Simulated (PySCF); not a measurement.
## Run report: CH7F2Ge2N, NMR shielding calculation

CH7F2Ge2N, SMILES F[CH](F)[GeH2][NH][GeH3], computed with GIAO mPW1PW91/pcSseg-1 NMR shielding, non-relativistic, IEF-PCM chloroform (PySCF 2.14.0).

The geometry comes from this level: GFN2-xTB. It belongs to a series of runs on one base structure; here: solvent chloroform; mPW1PW91/pcSseg-1; aux def2-qzvpp-jkfit. Figures and captions count atoms from 1; the log counts them from 0 in places.

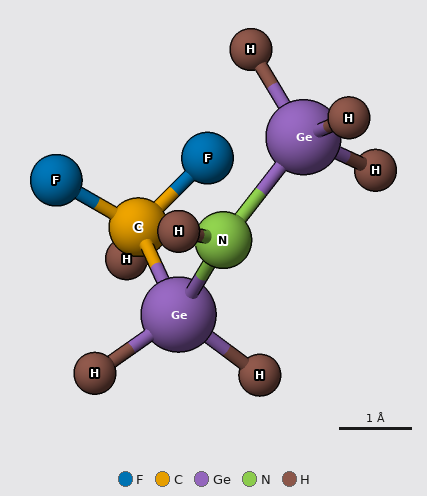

**Figure 1.** The input geometry (ball-and-stick view, seen at a tilt). Sticks mark near contacts. Bond lengths as drawn: C–F 1.36 to 1.37 Å, C–Ge 2.02 Å, C–H 1.10 Å, Ge–H 1.49 to 1.50 Å, Ge–N 1.80 to 1.84 Å and H–N 1.01 Å.

## Summary

| quantity | value |
| --- | --- |
| outcome | converged |
| total energy | −4450.560919 hartree |
| HOMO | −7.05 eV |
| LUMO | 0.42 eV |
| dipole moment | 1.77 D |
| isotropic shielding, F | 320.7 to 323.6 ppm |
| isotropic shielding, C | 54.4 ppm |
| isotropic shielding, Ge | 1412.9 to 1450.7 ppm |
| isotropic shielding, N | 287.8 ppm |
| isotropic shielding, H | 25.1 to 32.1 ppm |
| hardware | 1 CPU thread, shared host |
| wall time | 29 s |
| peak memory | 0.94 GiB |

Settings chosen away from the usual ones: solvent chloroform; mPW1PW91/pcSseg-1; aux def2-qzvpp-jkfit. Spin–orbit coupling is left out, which matters for the heavy atoms.

## Input
```
{"job": {"kind": "nmr", "xc": "mPW1PW91", "basis": "pcSseg-1", "solvent": "chloroform", "pop": true, "scf": {"aux": "def2-qzvpp-jkfit"}}, "charge": 0, "multiplicity": 1}
F      2.032297     1.468315     0.284277
C      1.600507     0.330431     0.893331
F      0.538887     0.695705     1.674158
Ge     0.918931    -0.954034    -0.508038
N     -0.645352    -0.310037    -1.129456
Ge    -1.939017     0.384658    -0.021872
H      2.398576    -0.004478     1.566588
H      1.907582    -1.083594    -1.630557
H      0.658413    -2.258057     0.193604
H     -0.610677     0.123990    -2.040302
H     -1.648713     1.790889     0.399558
H     -2.020380    -0.538701     1.143272
H     -3.195443     0.355399    -0.842291
```

The first line tells a small driver script what to run in PySCF; the rest is the geometry in Å.

Launched with:
```bash
OMP_NUM_THREADS=1 python <driver script> task.json out
```

## What the program printed
```
final grid: 109088 points
cycle   1  E = -4450.3950779127  dE = -7.815e-01  |g| = 1.374e+00  |ddm| = 3.409e+00
cycle   2  E = -4450.2125027804  dE =  1.826e-01  |g| = 1.648e+00  |ddm| = 1.441e+00
cycle   3  E = -4450.5480595899  dE = -3.356e-01  |g| = 2.556e-01  |ddm| = 1.033e+00
cycle   4  E = -4450.5597962418  dE = -1.174e-02  |g| = 8.547e-02  |ddm| = 2.171e-01
cycle   5  E = -4450.5608730131  dE = -1.077e-03  |g| = 1.589e-02  |ddm| = 6.607e-02
cycle   6  E = -4450.5609156482  dE = -4.264e-05  |g| = 4.992e-03  |ddm| = 1.243e-02
cycle   7  E = -4450.5609189944  dE = -3.346e-06  |g| = 5.598e-04  |ddm| = 3.072e-03
cycle   8  E = -4450.5609190647  dE = -7.028e-08  |g| = 1.320e-04  |ddm| = 6.890e-04
cycle   9  E = -4450.5609190679  dE = -3.225e-09  |g| = 6.276e-05  |ddm| = 1.482e-04
cycle  10  E = -4450.5609190684  dE = -4.657e-10  |g| = 1.521e-05  |ddm| = 4.613e-05
converged SCF energy = -4450.5609190684

GIAO shielding tensors (ppm)
atom      isotropic    diamagn.    paramagn.     s11        s22        s33       span
  0 F      323.587     475.192    -151.605    192.346    319.396    459.021    266.675
  1 C       54.350     242.871    -188.521     30.969     63.875     68.206     37.237
  2 F      320.733     477.817    -157.083    199.059    307.224    455.917    256.858
  3 Ge    1412.855    2755.623   -1342.769   1299.547   1389.093   1549.924    250.377
  4 N      287.817     329.471     -41.653    264.687    280.259    318.506     53.819
  5 Ge    1450.654    2756.241   -1305.586   1323.190   1408.720   1620.052    296.862
  6 H       25.052      27.717      -2.666     22.254     24.240     28.660      6.406
  7 H       26.948      28.386      -1.438     20.609     21.449     38.787     18.177
  8 H       27.126      29.037      -1.911     20.345     22.193     38.839     18.493
  9 H       32.082      32.910      -0.828     20.894     28.457     46.895     26.001
 10 H       26.974      29.788      -2.814     19.577     23.368     37.977     18.400
 11 H       27.440      29.798      -2.358     21.039     23.651     37.630     16.591
 12 H       27.233      28.581      -1.348     19.774     22.394     39.533     19.759
```

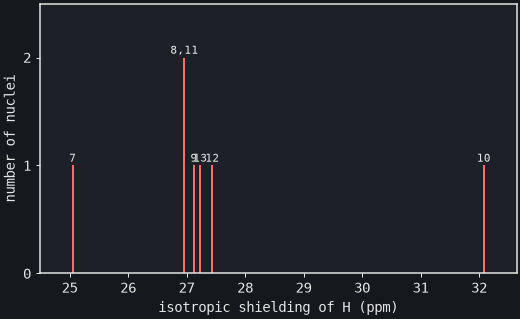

**Figure 2.** Isotropic shieldings of the hydrogen nuclei in this fixed geometry, labelled by atom number; shielding grows to the right, so chemical shift grows to the left. The least shielded is H7 (25.1 ppm), the most shielded H10 (32.1 ppm).

Hardware used: one thread of Arm Neoverse V1. The machine was shared with other jobs.
